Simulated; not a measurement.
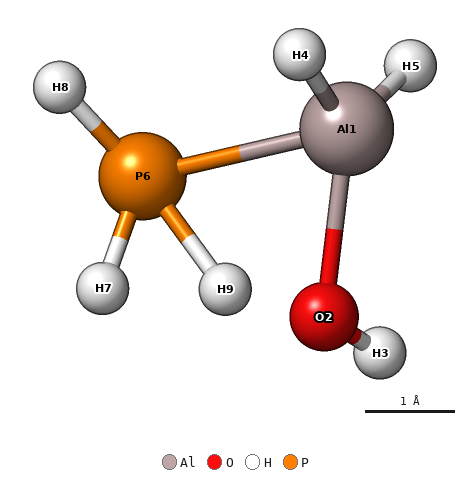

**Figure 1.** The starting structure (ball-and-stick view, seen at a tilt; atoms are numbered from 1 in the order of the input). Sticks mark near contacts. Bond lengths as drawn: Al–H 1.56 Å, Al–O 2.13 Å, Al–P 2.58 Å, H–O 1.01 Å and H–P 1.42 to 1.65 Å.

**Run report: AlPH6O, geometry relaxation**

AlPH6O, computed with RKS B3LYP-D4/cc-pVDZ.

The input holds or restrains some coordinates. It belongs to a series of runs on one base structure; here: pulled along the bonds that form and break, towards end A. Figures and captions count atoms from 1; the log counts them from 0 in places.

Input file:
```yaml
crystal:
  periodic: [false, false, false]
  atoms:
    - { symbol: Al, position_ang: [0.0, 0.0, 0.0] }
    - { symbol: O, position_ang: [0.0, 0.0, 2.13] }
    - { symbol: H, position_ang: [-0.9095, -0.2814, 2.4671] }
    - { symbol: H, position_ang: [1.351, 0.0, -0.78] }
    - { symbol: H, position_ang: [-1.351, 0.0, -0.78] }
    - { symbol: P, position_ang: [0.1156, 2.4456, 0.8135] }
    - { symbol: H, position_ang: [0.6761, 2.4854, 2.1176] }
    - { symbol: H, position_ang: [0.927, 3.2022, -0.0729] }
    - { symbol: H, position_ang: [0.0596, 1.2596, 1.9613] }
basis:
  gaussian: { orbitals: cc-pVDZ }
hamiltonian:
  xc: b3lyp
  dispersion: d4
relax:
  f_tol: 0.15
  max_steps: 25
  restrain:
    - { distance: [0, 5], at: 3.48, k: 30.0 }
    - { distance: [8, 1], at: 2.21, k: 30.0 }
    - { distance: [0, 1], at: 1.78, k: 30.0 }
    - { distance: [8, 5], at: 1.42, k: 30.0 }
```

Hardware: 1 thread of Intel Xeon (Sapphire Rapids), 32 GiB of memory available, shared host.

Launched with:
```bash
dft run input.yaml --threads 1 --pin off --max-ram 2048MiB --backend cpu --events-out ev --progress --plain --runs-dir out
```

Output:
```
The last accepted step is kept in [file] (removed where the run ends without a failure and the disk answers)
Engine: dft, x86_64-unknown-linux-gnu
Functional definition: B3LYP
  parameter a0 = 0.2
  parameter ax = 0.72
  parameter ac = 0.81
  exchange = (1 - a0 - ax)*slater_x + ax*b88_x + a0*exact_x
  correlation = (1 - ac)*vwn_rpa_c + ac*lyp_c
875 factors; integrals over basis functions are off by at most 3.7e-4 eV
mean field evaluation 1: about -18025.5191 eV, gradient 4.4e1 eV
mean field evaluation 2: about -18015.5347 eV, gradient 8.4e1 eV
mean field evaluation 4: about -18029.3674 eV, gradient 2.6e0 eV
mean field evaluation 8: about -18029.4032 eV, gradient 1.3e-1 eV
mean field evaluation 16: about -18029.4033 eV, gradient 2.3e-5 eV
mean field -18029.40325936 eV, -662.5683490131 hartree, gradient 2.3e-5 eV, S^2 0.000000; 0 other end points of the search recorded, 0 dependent functions left out
the calculation of the forces begins
reference -18029.40351395 eV, -662.5683583690 hartree; 21, 21 occupied and 59, 59 virtual orbitals, 875 factors
relax step   1: F+E_penalty+E_count = -18029.66970666 eV  Δ(F+E_penalty+E_count) = +0.000e0 eV  max|allowed force component| = 3.974e0 eV/Å  E_restraint = 27.98315200 eV  max|allowed force component, restraints' pulls added| = 2.887e1 eV/Å  Δτ_max = 0.0000 Å  (26 SCF iters, accepted)
  distance Al 0 - P 5 = 2.5799 Å
  distance H 8 - O 1 = 1.2722 Å
  distance Al 0 - O 1 = 2.1300 Å
  distance H 8 - P 5 = 1.6514 Å
these checks for a lower state are left out or cut short: starts, cluster_reference, orbital_swaps, neighbouring_geometries, increment
875 factors; integrals over basis functions are off by at most 3.7e-4 eV
mean field -18028.92820969 eV, -662.5508912596 hartree, gradient 1.5e-5 eV, S^2 0.000000; 0 other end points of the search recorded, 0 dependent functions left out
[... from here on the field's lines of each further geometry are left out, up to the last ...]
relax step   2: F+E_penalty+E_count = -18029.18689343 eV  Δ(F+E_penalty+E_count) = +4.828e-1 eV  max|allowed force component| = 3.480e0 eV/Å  E_restraint = 12.09865437 eV  max|allowed force component, restraints' pulls added| = 2.055e1 eV/Å  Δτ_max = 0.1948 Å  (33 SCF iters, accepted)
relax step   3: F+E_penalty+E_count = -18029.63736091 eV  Δ(F+E_penalty+E_count) = -4.505e-1 eV  max|allowed force component| = 2.716e0 eV/Å  E_restraint = 2.77842057 eV  max|allowed force component, restraints' pulls added| = 9.090e0 eV/Å  Δτ_max = 0.1949 Å  (32 SCF iters, accepted)
relax step   4: F+E_penalty+E_count = -18030.63390104 eV  Δ(F+E_penalty+E_count) = -9.965e-1 eV  max|allowed force component| = 1.779e0 eV/Å  E_restraint = 0.11500995 eV  max|allowed force component, restraints' pulls added| = 2.461e0 eV/Å  Δτ_max = 0.1947 Å  (26 SCF iters, accepted)
relax step   5: F+E_penalty+E_count = -18031.66431419 eV  Δ(F+E_penalty+E_count) = -1.030e0 eV  max|allowed force component| = 1.368e0 eV/Å  E_restraint = 0.04496948 eV  max|allowed force component, restraints' pulls added| = 1.884e0 eV/Å  Δτ_max = 0.1996 Å  (26 SCF iters, accepted)
relax step   6: F+E_penalty+E_count = -18032.15006525 eV  Δ(F+E_penalty+E_count) = -4.858e-1 eV  max|allowed force component| = 8.146e-1 eV/Å  E_restraint = 0.03648974 eV  max|allowed force component, restraints' pulls added| = 2.000e0 eV/Å  Δτ_max = 0.1950 Å  (26 SCF iters, accepted)
relax step   7: F+E_penalty+E_count = -18032.28566073 eV  Δ(F+E_penalty+E_count) = -1.356e-1 eV  max|allowed force component| = 4.746e-1 eV/Å  E_restraint = 0.01226548 eV  max|allowed force component, restraints' pulls added| = 6.124e-1 eV/Å  Δτ_max = 0.2000 Å  (27 SCF iters, accepted)
relax step   8: F+E_penalty+E_count = -18032.32296515 eV  Δ(F+E_penalty+E_count) = -3.730e-2 eV  max|allowed force component| = 4.813e-1 eV/Å  E_restraint = 0.00636391 eV  max|allowed force component, restraints' pulls added| = 9.408e-2 eV/Å  Δτ_max = 0.1998 Å  (26 SCF iters, accepted)
relax step   9: F+E_penalty+E_count = -18032.32916172 eV  Δ(F+E_penalty+E_count) = -6.197e-3 eV  max|allowed force component| = 4.844e-1 eV/Å  E_restraint = 0.01379759 eV  max|allowed force component, restraints' pulls added| = 4.364e-1 eV/Å  Δτ_max = 0.1837 Å  (26 SCF iters, rejected (line search))
relax step  10: F+E_penalty+E_count = -18032.33429503 eV  Δ(F+E_penalty+E_count) = -1.133e-2 eV  max|allowed force component| = 4.567e-1 eV/Å  E_restraint = 0.00687428 eV  max|allowed force component, restraints' pulls added| = 1.109e-1 eV/Å  Δτ_max = 0.0911 Å  (26 SCF iters, accepted)
relax step  11: F+E_penalty+E_count = -18032.34482040 eV  Δ(F+E_penalty+E_count) = -1.053e-2 eV  max|allowed force component| = 4.435e-1 eV/Å  E_restraint = 0.00722955 eV  max|allowed force component, restraints' pulls added| = 1.592e-1 eV/Å  Δτ_max = 0.0996 Å  (26 SCF iters, accepted)
relax step  12: F+E_penalty+E_count = -18032.35632123 eV  Δ(F+E_penalty+E_count) = -1.150e-2 eV  max|allowed force component| = 4.444e-1 eV/Å  E_restraint = 0.00647961 eV  max|allowed force component, restraints' pulls added| = 2.767e-1 eV/Å  Δτ_max = 0.1498 Å  (26 SCF iters, accepted)
relax step  13: F+E_penalty+E_count = -18032.36220733 eV  Δ(F+E_penalty+E_count) = -5.886e-3 eV  max|allowed force component| = 5.924e-1 eV/Å  E_restraint = 0.00557000 eV  max|allowed force component, restraints' pulls added| = 5.596e-1 eV/Å  Δτ_max = 0.1950 Å  (26 SCF iters, accepted)
the calculation of the forces begins
reference -18032.15396469 eV, -662.6694355694 hartree; 21, 21 occupied and 59, 59 virtual orbitals, 875 factors
relax step  14: F+E_penalty+E_count = -18032.39003155 eV  Δ(F+E_penalty+E_count) = -2.782e-2 eV  max|allowed force component| = 4.518e-1 eV/Å  E_restraint = 0.00494587 eV  max|allowed force component, restraints' pulls added| = 4.499e-2 eV/Å  Δτ_max = 0.2000 Å  (26 SCF iters, accepted)
```

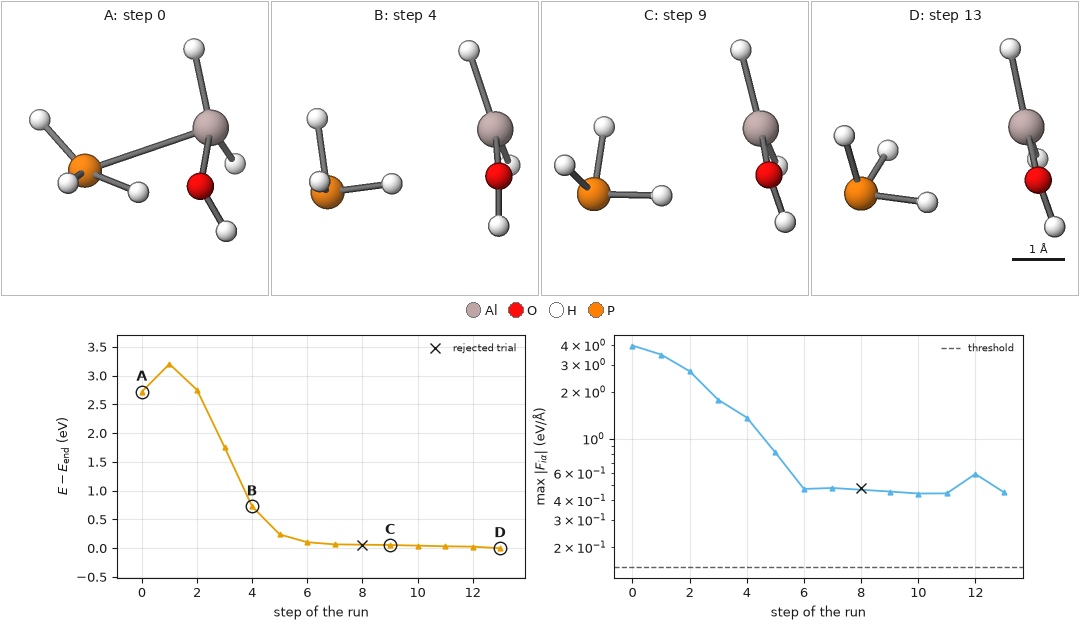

**Figure 2.** Frames of the restrained relaxation (ball-and-stick view, seen at a tilt) above the curves, on which the letters mark them (the first geometry is step 0 here and step 1 in the log).

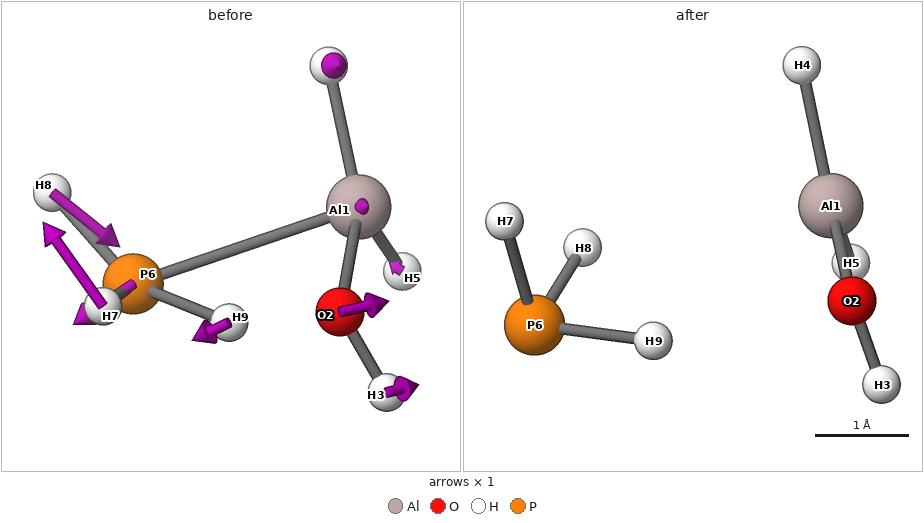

**Figure 3.** Before (left) and after (right) the restrained relaxation, at one scale (ball-and-stick view, seen at a tilt). The pink arrows give the displacements, at true length. The atom that moves furthest after the best rigid fit is H7 (1.13 Å). By element the largest moves are H 1.13 Å, P 0.89 Å, O 0.61 Å, Al 0.17 Å. Distances before and after: Al1–P6 2.580 → 3.480 Å, Al1–O2 2.130 → 1.765 Å, P6–H9 1.651 → 1.428 Å, O2–H3 1.010 → 0.966 Å. Bonds break: Al1–P6 (2.58 → 3.48 Å). Among the angles that change: H8–P6–H9 146.7° → 93.1°, H7–P6–H9 52.8° → 93.0°, H7–P6–H8 109.4° → 93.1°. After 13 geometry steps the energy has fallen by 2.720 eV. The largest force component goes from 4 to 0.45 eV/Å. The line search rejected the trial step at point 8 (counted from 0) and went back. (Atoms are counted from 1 in the order of the input.)

```
  distance Al 0 - P 5 = 3.4805 Å
  distance H 8 - O 1 = 2.2176 Å
  distance Al 0 - O 1 = 1.7654 Å
  distance H 8 - P 5 = 1.4277 Å
875 factors; integrals over basis functions are off by at most 7.3e-4 eV
mean field -18032.15369223 eV, -662.6694255568 hartree, gradient 9.1e-6 eV, S^2 0.000000; 1 other end points of the search recorded, 0 dependent functions left out
the calculation of the forces begins
reference -18032.15396469 eV, -662.6694355694 hartree; 21, 21 occupied and 59, 59 virtual orbitals, 875 factors
Total energy: -18032.39030401 eV, -662.6781208792 hartree
Atom 0 at     0.109584    -0.139628     0.089624 Å, force    -0.064190    -0.075671     0.407818 eV/Å
Atom 1 at    -0.159912    -0.484383     1.799957 Å, force     0.079692    -0.130973    -0.451820 eV/Å
Atom 2 at    -1.060844    -0.610469     2.123964 Å, force    -0.026789     0.000362     0.014348 eV/Å
Atom 3 at     1.616954    -0.165723    -0.378170 Å, force     0.008011     0.010258     0.023119 eV/Å
Atom 4 at    -1.144083     0.069687    -0.862047 Å, force     0.005048    -0.002925    -0.000887 eV/Å
Atom 5 at     0.048402     3.063146     1.450642 Å, force     0.076085     0.228562    -0.099959 eV/Å
Atom 6 at     1.469794     3.003026     1.636931 Å, force    -0.008980    -0.004701    -0.014849 eV/Å
Atom 7 at     0.133415     2.646039     0.072670 Å, force    -0.032605     0.010315     0.004210 eV/Å
Atom 8 at    -0.144510     1.729705     1.923029 Å, force    -0.036271    -0.035227     0.118020 eV/Å
Dipole moment:    -0.173081    -0.030641    -0.029070 e Å
```

Trajectory as extended XYZ (Å, eV, eV/Å), 14 frames, from step=1 to step=14:
```
9
Properties=species:S:1:pos:R:3:forces:R:3 step=1 energy=-18029.66971
Al    0.0000    0.0000    0.0000    0.6009   2.1445   1.1807
O     0.0000    0.0000    2.1300   -1.4780   0.9302  -0.8196
H    -0.9095   -0.2814    2.4671    1.3500   0.6031  -0.3151
H     1.3510    0.0000   -0.7800    0.4133  -0.8489   0.0370
H    -1.3510    0.0000   -0.7800   -0.4939  -0.5605   0.2270
P     0.1156    2.4456    0.8135   -2.3511   1.4971  -1.8493
H     0.6761    2.4854    2.1176    0.8773   0.4275   0.3615
H     0.9270    3.2022   -0.0729    0.8602  -0.2190   0.4970
H     0.0596    1.2596    1.9613    0.2213  -3.9739   0.6809
9
Properties=species:S:1:pos:R:3:forces:R:3 step=2 energy=-18029.18689
Al   -0.0021   -0.1732    0.0289   -0.0207   1.9991   1.7832
O    -0.0141   -0.1439    2.0509   -1.0424   0.0570  -0.9883
H    -0.9087   -0.2851    2.4680    0.9771  -0.0507  -0.5635
H     1.3534   -0.0148   -0.7770    0.1579  -0.6197   0.2992
H    -1.3555   -0.0104   -0.7746   -0.1988  -0.5444   0.2306
P     0.0806    2.6230    0.8862   -3.4798   1.2400  -0.7366
H     0.6955    2.4957    2.1366    1.3237   1.0532   1.1624
H     0.9440    3.2068   -0.0691    1.4492  -0.7591   0.3046
H     0.0756    1.4132    1.9068    0.8337  -2.3753  -1.4917
9
Properties=species:S:1:pos:R:3:forces:R:3 step=3 energy=-18029.63736
Al   -0.0101   -0.2977    0.0793   -0.2624   1.5045   1.4087
O    -0.0319   -0.3230    1.9760   -0.6762  -0.4030  -1.1484
H    -0.9014   -0.2946    2.4555    0.8974  -0.2348  -0.7985
H     1.3496   -0.0219   -0.7662   -0.1641  -0.5612   0.5890
H    -1.3540   -0.0190   -0.7692    0.0786  -0.5405   0.3339
P     0.0219    2.7783    0.9473   -2.7164   1.7378   0.0159
H     0.7178    2.5231    2.1561    1.4495   1.5911   1.1223
H     0.9701    3.1817   -0.0627    0.9628  -1.3244   0.5415
H     0.1066    1.5845    1.8405    0.4307  -1.7696  -2.0644
9
Properties=species:S:1:pos:R:3:forces:R:3 step=4 energy=-18030.63390
Al   -0.0239   -0.3588    0.1207   -0.1214   1.2906   0.0402
O    -0.0503   -0.4680    1.9052   -0.3218  -0.2035  -0.3682
H    -0.8748   -0.3102    2.4146    0.5515  -0.2850  -0.5547
H     1.3379   -0.0447   -0.7328   -0.2442  -0.5621   0.6414
H    -1.3511   -0.0424   -0.7541    0.0918  -0.4767   0.3704
P    -0.0508    2.9423    1.0229   -0.3221   0.8482   0.2964
H     0.7687    2.6171    2.1872    0.9379   1.7790   0.3447
H     0.9912    3.1017   -0.0291   -0.1946  -0.9790   1.0074
H     0.1221    1.6743    1.7219   -0.3771  -1.4114  -1.7775
9
Properties=species:S:1:pos:R:3:forces:R:3 step=5 energy=-18031.66431
Al   -0.0356   -0.2930    0.1122   -0.0375   0.4953   0.2427
O    -0.0566   -0.5422    1.8719    0.2350  -0.0960  -0.6860
H    -0.8500   -0.3456    2.3860   -0.0754  -0.1474  -0.0755
H     1.3476   -0.1033   -0.6827   -0.1119  -0.2941   0.3854
H    -1.3766   -0.0856   -0.7312   -0.0166  -0.1823   0.1957
P    -0.0682    3.0325    1.0973    0.9779  -0.7003   0.6602
H     0.8511    2.7916    2.2214    0.1975   1.3677  -0.2614
H     0.9835    3.0247    0.0486   -0.4701  -0.2971   0.7901
H     0.0735    1.6323    1.5330   -0.6989  -0.1458  -1.2512
9
Properties=species:S:1:pos:R:3:forces:R:3 step=6 energy=-18032.15007
Al   -0.0436   -0.2724    0.1003    0.0216   0.0999   0.3570
O    -0.0467   -0.5790    1.8455   -0.0227  -0.0020  -0.4942
H    -0.8409   -0.3872    2.3671    0.0919  -0.1840  -0.1297
H     1.3521   -0.1435   -0.6461    0.0002  -0.1704   0.1857
H    -1.3956   -0.1056   -0.7134   -0.0807  -0.0575   0.0859
P    -0.0424    3.0431    1.1550    0.8146  -0.6190   0.4769
H     0.9328    2.9671    2.2450   -0.1814   0.5736  -0.4201
H     0.9784    2.9937    0.1090   -0.2982  -0.0750   0.4160
H    -0.0255    1.5953    1.3943   -0.3453   0.4345  -0.4774
9
Properties=species:S:1:pos:R:3:forces:R:3 step=7 energy=-18032.28566
Al   -0.0569   -0.2612    0.0790    0.1039  -0.0498   0.4380
O    -0.0488   -0.5708    1.8177   -0.0279  -0.0983  -0.4746
H    -0.8716   -0.5252    2.3230    0.0166  -0.0851  -0.0359
H     1.3654   -0.1678   -0.6019    0.0191  -0.0892   0.0404
H    -1.4153   -0.1025   -0.7167   -0.0861  -0.0134   0.0185
P    -0.0194    3.0373    1.1876    0.1856   0.0659   0.1281
H     0.9987    3.1496    2.1967   -0.0220   0.1577  -0.0477
H     0.9543    2.9357    0.1331   -0.0616  -0.0379   0.0159
H    -0.0375    1.6163    1.4380   -0.1275   0.1501  -0.0827
9
Properties=species:S:1:pos:R:3:forces:R:3 step=8 energy=-18032.32296
Al   -0.0294   -0.2104    0.0685    0.0793  -0.2119   0.4813
O    -0.0787   -0.5280    1.8021    0.0497  -0.1529  -0.4568
H    -0.9216   -0.6704    2.2499   -0.0485   0.0125   0.0206
H     1.4219   -0.1763   -0.5472    0.0126   0.0155  -0.0192
H    -1.3847   -0.0854   -0.7373   -0.0498   0.0470  -0.0419
P     0.0012    3.0646    1.2514    0.0560   0.3653  -0.0878
H     1.1494    3.2325    2.0950    0.0096  -0.0157  -0.0118
H     0.8120    2.8062    0.0910   -0.0414   0.0138  -0.0141
H    -0.1013    1.6787    1.5833   -0.0675  -0.0736   0.1297
9
Properties=species:S:1:pos:R:3:forces:R:3 step=9 energy=-18032.32916 accepted=F
Al    0.0076   -0.1825    0.0649    0.0244  -0.1906   0.4566
O    -0.0952   -0.5083    1.7937   -0.3201  -0.2549  -0.2167
H    -0.9534   -0.7150    2.2058    0.3506   0.1361  -0.1814
H     1.4754   -0.1687   -0.5151   -0.0096   0.0281  -0.0217
H    -1.3404   -0.0426   -0.7566    0.0018   0.0460  -0.0544
P     0.0070    3.0800    1.2997    0.4844   0.2213  -0.3637
H     1.2682    3.2404    2.0056   -0.3275  -0.1713  -0.1840
H     0.6744    2.6902    0.0539   -0.2450   0.1490   0.3891
H    -0.1747    1.7179    1.7047    0.0410   0.0363   0.1760
9
Properties=species:S:1:pos:R:3:forces:R:3 step=10 energy=-18032.33430
Al   -0.0055   -0.2053    0.0657    0.0166  -0.1613   0.4567
O    -0.0797   -0.5259    1.7982   -0.0059  -0.1539  -0.4162
H    -0.9323   -0.6444    2.2382    0.0299   0.0091  -0.0296
H     1.4498   -0.1763   -0.5437    0.0012  -0.0035  -0.0014
H    -1.3585   -0.0523   -0.7475    0.0002   0.0324  -0.0219
P    -0.0030    3.0619    1.2729    0.1384   0.3335  -0.0861
H     1.1940    3.2152    2.0566   -0.0582  -0.0348  -0.0657
H     0.7405    2.7518    0.0755   -0.0741   0.0179   0.0496
H    -0.1366    1.6867    1.6409   -0.0480  -0.0394   0.1147
9
Properties=species:S:1:pos:R:3:forces:R:3 step=11 energy=-18032.34482
Al    0.0198   -0.1936    0.0674   -0.0398  -0.1317   0.4401
O    -0.0842   -0.5177    1.7987    0.0365  -0.1481  -0.4435
H    -0.9444   -0.6348    2.2227    0.0058   0.0055  -0.0196
H     1.4798   -0.1867   -0.5331   -0.0018  -0.0052   0.0152
H    -1.3252   -0.0129   -0.7599    0.0375   0.0207  -0.0009
P    -0.0053    3.0635    1.2986    0.1973   0.2726  -0.1151
H     1.2447    3.1876    2.0053   -0.1046  -0.0436  -0.0854
H     0.6528    2.7074    0.0597   -0.1003   0.0287   0.1088
H    -0.1692    1.6986    1.6971   -0.0306   0.0012   0.1003
9
Properties=species:S:1:pos:R:3:forces:R:3 step=12 energy=-18032.35632
Al    0.0514   -0.1806    0.0681   -0.0647  -0.0693   0.4444
O    -0.0941   -0.5058    1.7968   -0.0818  -0.1781  -0.3868
H    -0.9678   -0.6246    2.1986    0.1319   0.0252  -0.0784
H     1.5229   -0.2001   -0.5036   -0.0029  -0.0115   0.0139
H    -1.2743    0.0451   -0.7807    0.0455  -0.0052  -0.0004
P    -0.0072    3.0606    1.3375    0.3137   0.2428  -0.1862
H     1.3136    3.1492    1.9201   -0.2042  -0.0488  -0.1167
H     0.5136    2.6551    0.0421   -0.1207   0.0539   0.2149
H    -0.1892    1.7125    1.7778   -0.0167  -0.0091   0.0953
9
Properties=species:S:1:pos:R:3:forces:R:3 step=13 energy=-18032.36221
Al    0.0883   -0.1513    0.0721   -0.0791  -0.1404   0.4333
O    -0.1180   -0.4930    1.7927    0.0316  -0.1239  -0.4350
H    -1.0052   -0.5999    2.1621    0.0358   0.0082  -0.0323
H     1.5739   -0.2225   -0.4610   -0.0102   0.0294   0.0297
H    -1.2076    0.0737   -0.8197    0.0321   0.0171  -0.0028
P    -0.0030    3.0641    1.4017    0.5924   0.1131  -0.3891
H     1.3996    3.0916    1.8019   -0.4420  -0.0262  -0.1494
H     0.3211    2.6238    0.0390   -0.1329   0.1420   0.4340
H    -0.1802    1.7249    1.8677   -0.0277  -0.0193   0.1116
9
Properties=species:S:1:pos:R:3:forces:R:3 step=14 energy=-18032.39003
Al    0.1096   -0.1396    0.0896   -0.0642  -0.0757   0.4078
O    -0.1599   -0.4844    1.8000    0.0797  -0.1310  -0.4518
H    -1.0608   -0.6105    2.1240   -0.0268   0.0004   0.0143
H     1.6170   -0.1657   -0.3782    0.0080   0.0103   0.0231
H    -1.1441    0.0697   -0.8620    0.0050  -0.0029  -0.0009
P     0.0484    3.0631    1.4506    0.0761   0.2286  -0.1000
H     1.4698    3.0030    1.6369   -0.0090  -0.0047  -0.0148
H     0.1334    2.6460    0.0727   -0.0326   0.0103   0.0042
H    -0.1445    1.7297    1.9230   -0.0363  -0.0352   0.1180
```

Results in brief:

| quantity | value |
| --- | --- |
| outcome | converged under the restraints of the input |
| total energy | −18032.3903 eV |
| mean-field energy | −18032.1540 eV |
| largest force (length of the vector) at the end, held atoms and coordinates included | 0.477 eV/Å |
| wall time | 38 s |
| peak memory | 0.17 GiB |
